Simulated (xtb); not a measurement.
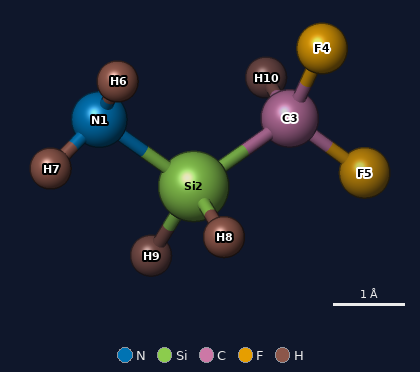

**Figure 1.** The starting structure (ball-and-stick view, seen at an oblique angle; atoms are numbered from 1 in the order of the input).

**Run report: CH5F2NSi, geometry relaxation (part 1 of 4)**

System: CH5F2NSi, SMILES N[SiH2]C(F)F.
Method: GFN2-xTB (xtb 6.7.1).

The geometry: force field.

**The input (input.xyz)**
```
10
CH5F2NSi
N     -0.053800     0.653800     1.557800
Si    -0.441500     0.379200    -0.105600
C      0.753500    -0.678200    -1.003200
F      0.954400    -1.884300    -0.383700
F      0.370700    -0.933900    -2.279200
H     -0.142700    -0.163600     2.059400
H     -0.827400     1.274000     1.926800
H     -1.756000    -0.197600    -0.076400
H     -0.563200     1.740500    -0.680600
H      1.789100    -0.241100    -1.012500
```

Machine: 1 thread of Intel Xeon (Sapphire Rapids), 192 GiB of memory available, shared host.

Command:
```bash
xtb input.xyz --uhf 0 --gfn2 --json --ohess | tee xtb.out
```

**Log**
```
* xtb version 6.7.1
   ID    Z sym.   atoms
    1    7 N      1
    2   14 Si     2
    3    6 C      3
    4    9 F      4, 5
    5    1 H      6-10

           -------------------------------------------------
          |                Calculation Setup                |
           -------------------------------------------------

          program call               : xtb input.xyz --uhf 0 --gfn2 --json --ohess
          coordinate file            : input.xyz
          omp threads                :                     1

           -------------------------------------------------
          |                 G F N 2 - x T B                 |
           -------------------------------------------------

      * Hamiltonian:
        H0-scaling (s, p, d)           1.850000    2.230000    2.230000
        zeta-weighting                 0.500000
      * Dispersion:
        s8                             2.700000
        a1                             0.520000
        a2                             5.000000
        s9                             5.000000
      * Repulsion:
        kExp                           1.500000    1.000000
        rExp                           1.000000
      * Coulomb:
        alpha                          2.000000
        third order                    shell-resolved
        anisotropic                    true
        a3                             3.000000
        a5                             4.000000
        cn-shift                       1.200000
        cn-exp                         4.000000
        max-rad                        5.000000

          ...................................................
          :                      SETUP                      :
          :.................................................:
          :  # basis functions                  31          :
          :  # atomic orbitals                  30          :
          :  # shells                           16          :
          :  # electrons                        32          :
          :  max. iterations                   250          :
          :  Hamiltonian                  GFN2-xTB          :
          :  restarted?                      false          :
          :  GBSA solvation                  false          :
          :  PC potential                    false          :
          :  electronic temp.          300.0000000     K    :
          :  accuracy                    1.0000000          :
          :  -> integral cutoff          0.2500000E+02      :
          :  -> integral neglect         0.1000000E-07      :
          :  -> SCF convergence          0.1000000E-05 Eh   :
          :  -> wf. convergence          0.1000000E-03 e    :
          :  Broyden damping             0.4000000          :
          :  net charge                          0          :
          :  unpaired electrons                  0          :
          ...................................................

 iter      E             dE          RMSdq      gap      omega  full diag
   1    -18.8664755 -0.188665E+02  0.600E+00    6.20       0.0  T
   2    -18.9192187 -0.527432E-01  0.373E+00    5.76       1.0  T
   3    -18.9214332 -0.221449E-02  0.204E+00    6.08       1.0  T
   4    -18.9225874 -0.115417E-02  0.936E-01    5.91       1.0  T
   5    -18.9226399 -0.525744E-04  0.369E-01    5.94       1.0  T
   6    -18.9227507 -0.110769E-03  0.139E-01    5.86       1.0  T
   7    -18.9227892 -0.385192E-04  0.681E-02    5.89       1.0  T
   8    -18.9227919 -0.269659E-05  0.178E-02    5.89       1.8  T
   9    -18.9227926 -0.637956E-06  0.630E-03    5.88       5.0  T
  10    -18.9227927 -0.108094E-06  0.137E-03    5.88      23.1  T
  11    -18.9227927 -0.572280E-08  0.449E-04    5.88      70.4  T
  12    -18.9227927 -0.376037E-09  0.717E-05    5.88     441.2  T

   *** convergence criteria satisfied after 12 iterations ***

         #    Occupation            Energy/Eh            Energy/eV
      -------------------------------------------------------------
         1        2.0000           -0.8359403             -22.7471
       ...           ...                  ...                  ...
        10        2.0000           -0.5073151             -13.8047
        11        2.0000           -0.4984224             -13.5628
        12        2.0000           -0.4875246             -13.2662
        13        2.0000           -0.4841468             -13.1743
        14        2.0000           -0.4520296             -12.3004
        15        2.0000           -0.4285644             -11.6618
        16        2.0000           -0.4168502             -11.3431 (HOMO)
        17                         -0.2006241              -5.4593 (LUMO)
        18                         -0.1806108              -4.9147
        19                         -0.1675339              -4.5588
        20                         -0.0898045              -2.4437
        21                         -0.0700168              -1.9053
       ...                                ...                  ...
        30                          0.7561932              20.5771
      -------------------------------------------------------------
                  HL-Gap            0.2162262 Eh            5.8838 eV
             Fermi-level           -0.3087371 Eh           -8.4012 eV

 SCC (total)                   0 d,  0 h,  0 min,  0.010 sec
 SCC setup                      ...        0 min,  0.000 sec (  1.369%)
 Dispersion                     ...        0 min,  0.000 sec (  0.686%)
 classical contributions        ...        0 min,  0.000 sec (  0.295%)
 integral evaluation            ...        0 min,  0.002 sec ( 15.946%)
 iterations                     ...        0 min,  0.005 sec ( 50.623%)
 molecular gradient             ...        0 min,  0.003 sec ( 29.662%)
 printout                       ...        0 min,  0.000 sec (  1.274%)

         :::::::::::::::::::::::::::::::::::::::::::::::::::::
         ::                     SUMMARY                     ::
         :::::::::::::::::::::::::::::::::::::::::::::::::::::
         :: total energy             -18.797767975405 Eh    ::
         :: gradient norm              0.112375187502 Eh/a0 ::
         :: HOMO-LUMO gap              5.883813127269 eV    ::
         ::.................................................::
         :: SCC energy               -18.922789000264 Eh    ::
         :: -> isotropic ES            0.052171169359 Eh    ::
         :: -> anisotropic ES          0.000993737668 Eh    ::
         :: -> anisotropic XC         -0.009072587151 Eh    ::
         :: -> dispersion             -0.004978744153 Eh    ::
         :: repulsion energy           0.125021024859 Eh    ::
         :: add. restraining           0.000000000000 Eh    ::
         :: total charge              -0.000000000000 e     ::
         :::::::::::::::::::::::::::::::::::::::::::::::::::::

      -----------------------------------------------------------
     |                   =====================                   |
     |                        A N C O P T                        |
     |                   =====================                   |
     |               Approximate Normal Coordinate               |
     |                Rational Function Optimizer                |
      -----------------------------------------------------------
      -----------------------------------------------------------
     |                   =====================                   |
     |                        A N C O P T                        |
     |                   =====================                   |
     |               Approximate Normal Coordinate               |
     |                Rational Function Optimizer                |
      -----------------------------------------------------------

          ...................................................
          :                      SETUP                      :
          :.................................................:
          :   optimization level            normal          :
          :   max. optcycles                   200          :
          :   ANC micro-cycles                  20          :
          :   degrees of freedom                24          :
          :.................................................:
          :   RF solver                   davidson          :
          :   write xtbopt.log                true          :
          :   linear?                        false          :
          :   energy convergence         0.5000000E-05 Eh   :
          :   grad. convergence          0.1000000E-02 Eh/α :
          :   maxmium RF displ.          1.0000000          :
          :   Hlow (freq-cutoff)         0.1000000E-01      :
          :   Hmax (freq-cutoff)         5.0000000          :
          :   S6 in model hess.         20.0000000          :
          ...................................................

generating ANC from exact Hessian ...
Using Lindh-Hessian (1995)
 Shifting diagonal of input Hessian by    2.4182859787217764E-003
 Lowest  eigenvalues of input Hessian
    0.000000    0.000000    0.000000    0.000000    0.000000    0.000000
    0.010000    0.011997    0.016230    0.020672    0.028087    0.029296
    0.030327    0.060866    0.063397    0.077737    0.133776    0.152680
 Highest eigenvalues
    0.862872    1.020467    1.229918    1.371081    1.467512    1.567411

........................................................................
.............................. CYCLE    1 ..............................
........................................................................

 iter      E             dE          RMSdq      gap      omega  full diag
   1    -18.9227927 -0.189228E+02  0.342E-05    5.88       0.0  T
   2    -18.9227927 -0.987654E-12  0.154E-05    5.88    2047.5  T
   3    -18.9227927 -0.142109E-12  0.139E-05    5.88    2272.6  T
     SCC iter.                  ...        0 min,  0.002 sec
     gradient                   ...        0 min,  0.003 sec
 * total energy  :   -18.7977680 Eh     change       -0.2788880E-11 Eh
   gradient norm :     0.1123752 Eh/α   predicted     0.0000000E+00 (-100.00%)
   displ. norm   :     0.3862670 α      lambda       -0.2076909E-01
   maximum displ.:     0.1972689 α      in ANC's #6, #7, #8, ...

........................................................................
.............................. CYCLE    2 ..............................
........................................................................

 iter      E             dE          RMSdq      gap      omega  full diag
   1    -18.9241078 -0.189241E+02  0.880E-01    5.87       0.0  T
   2    -18.9241898 -0.819995E-04  0.529E-01    5.90       1.0  T
   3    -18.9241893  0.454497E-06  0.146E-01    5.86       1.0  T
   4    -18.9242089 -0.195605E-04  0.410E-02    5.88       1.0  T
   5    -18.9242093 -0.359533E-06  0.168E-02    5.87       1.9  T
   6    -18.9242098 -0.573698E-06  0.663E-03    5.88       4.8  T
   7    -18.9242099 -0.308676E-07  0.193E-03    5.87      16.4  T
   8    -18.9242099 -0.165234E-08  0.566E-04    5.87      55.8  T
   9    -18.9242099 -0.802558E-10  0.931E-05    5.87     339.8  T
     SCC iter.                  ...        0 min,  0.003 sec
     gradient                   ...        0 min,  0.003 sec
 * total energy  :   -18.8118166 Eh     change       -0.1404859E-01 Eh
   gradient norm :     0.0393340 Eh/α   predicted    -0.1193394E-01 ( -15.05%)
   displ. norm   :     0.3464170 α      lambda       -0.5945757E-02
   maximum displ.:     0.1885002 α      in ANC's #7, #6, #2, ...

........................................................................
.............................. CYCLE    3 ..............................
........................................................................

 iter      E             dE          RMSdq      gap      omega  full diag
   1    -18.9246128 -0.189246E+02  0.601E-01    5.84       0.0  T
   2    -18.9246602 -0.474039E-04  0.352E-01    5.84       1.0  T
   3    -18.9246643 -0.412962E-05  0.104E-01    5.82       1.0  T
   4    -18.9246699 -0.564217E-05  0.272E-02    5.82       1.2  T
   5    -18.9246700 -0.660049E-07  0.109E-02    5.82       2.9  T
   6    -18.9246702 -0.209114E-06  0.567E-03    5.82       5.6  T
   7    -18.9246702 -0.172363E-07  0.242E-03    5.82      13.0  T
   8    -18.9246702 -0.340487E-08  0.706E-04    5.82      44.8  T
   9    -18.9246702 -0.920508E-10  0.138E-04    5.82     228.4  T
     SCC iter.                  ...        0 min,  0.003 sec
     gradient                   ...        0 min,  0.003 sec
 * total energy  :   -18.8155546 Eh     change       -0.3738074E-02 Eh
   gradient norm :     0.0215745 Eh/α   predicted    -0.3329635E-02 ( -10.93%)
   displ. norm   :     0.2201918 α      lambda       -0.1447969E-02
   maximum displ.:     0.1413148 α      in ANC's #3, #2, #7, ...

........................................................................
.............................. CYCLE    4 ..............................
........................................................................

 iter      E             dE          RMSdq      gap      omega  full diag
   1    -18.9259690 -0.189260E+02  0.286E-01    5.81       0.0  T
   2    -18.9259807 -0.116540E-04  0.169E-01    5.81       1.0  T
   3    -18.9259821 -0.146848E-05  0.439E-02    5.81       1.0  T
   4    -18.9259831 -0.970200E-06  0.144E-02    5.81       2.2  T
   5    -18.9259832 -0.630754E-07  0.366E-03    5.81       8.6  T
   6    -18.9259832 -0.369371E-08  0.158E-03    5.81      20.0  T
   7    -18.9259832 -0.163626E-08  0.105E-03    5.81      30.1  T
   8    -18.9259832 -0.173609E-08  0.310E-04    5.81     102.0  T
   9    -18.9259832 -0.284182E-10  0.640E-05    5.81     494.5  T
     SCC iter.                  ...        0 min,  0.003 sec
     gradient                   ...        0 min,  0.003 sec
 * total energy  :   -18.8165708 Eh     change       -0.1016146E-02 Eh
   gradient norm :     0.0195198 Eh/α   predicted    -0.7590884E-03 ( -25.30%)
   displ. norm   :     0.1953460 α      lambda       -0.1079884E-02
   maximum displ.:     0.1361444 α      in ANC's #2, #3, #7, ...

........................................................................
.............................. CYCLE    5 ..............................
........................................................................

 iter      E             dE          RMSdq      gap      omega  full diag
   1    -18.9302293 -0.189302E+02  0.213E-01    5.83       0.0  T
   2    -18.9302368 -0.751060E-05  0.126E-01    5.82       1.0  T
   3    -18.9302378 -0.107278E-05  0.287E-02    5.82       1.1  T
   4    -18.9302383 -0.497907E-06  0.130E-02    5.82       2.4  T
   5    -18.9302384 -0.512406E-07  0.374E-03    5.82       8.5  T
   6    -18.9302384 -0.193579E-07  0.145E-03    5.82      21.8  T
   7    -18.9302384 -0.498365E-08  0.415E-04    5.82      76.2  T
   8    -18.9302384 -0.569642E-10  0.167E-04    5.82     189.3  T
     SCC iter.                  ...        0 min,  0.003 sec
     gradient                   ...        0 min,  0.003 sec
 * total energy  :   -18.8172901 Eh     change       -0.7192733E-03 Eh
   gradient norm :     0.0135857 Eh/α   predicted    -0.5605450E-03 ( -22.07%)
   displ. norm   :     0.1519156 α      lambda       -0.5139980E-03
   maximum displ.:     0.0976810 α      in ANC's #2, #3, #6, ...

........................................................................
.............................. CYCLE    6 ..............................
........................................................................

 iter      E             dE          RMSdq      gap      omega  full diag
   1    -18.9322787 -0.189323E+02  0.137E-01    5.82       0.0  T
   2    -18.9322808 -0.213865E-05  0.842E-02    5.82       1.0  T
   3    -18.9322814 -0.615439E-06  0.171E-02    5.82       1.9  T
   4    -18.9322814 -0.591929E-08  0.653E-03    5.82       4.8  T
   5    -18.9322815 -0.649742E-07  0.236E-03    5.82      13.4  T
   6    -18.9322815 -0.854977E-08  0.118E-03    5.82      26.8  T
   7    -18.9322815 -0.163652E-08  0.439E-04    5.82      72.0  T
   8    -18.9322815 -0.722622E-10  0.151E-04    5.82     209.9  T
     SCC iter.                  ...        0 min,  0.003 sec
     gradient                   ...        0 min,  0.003 sec
 * total energy  :   -18.8176106 Eh     change       -0.3205407E-03 Eh
   gradient norm :     0.0101986 Eh/α   predicted    -0.2629296E-03 ( -17.97%)
   displ. norm   :     0.1456662 α      lambda       -0.3540757E-03
   maximum displ.:     0.1304771 α      in ANC's #2, #19, #6, ...

........................................................................
.............................. CYCLE    7 ..............................
........................................................................
```

The xtb run behind this (10 atoms in its input) took 0.56 s of wall time on one thread of Intel Xeon Platinum 8488C (Sapphire Rapids). The machine was shared with other jobs, which can slow a run.
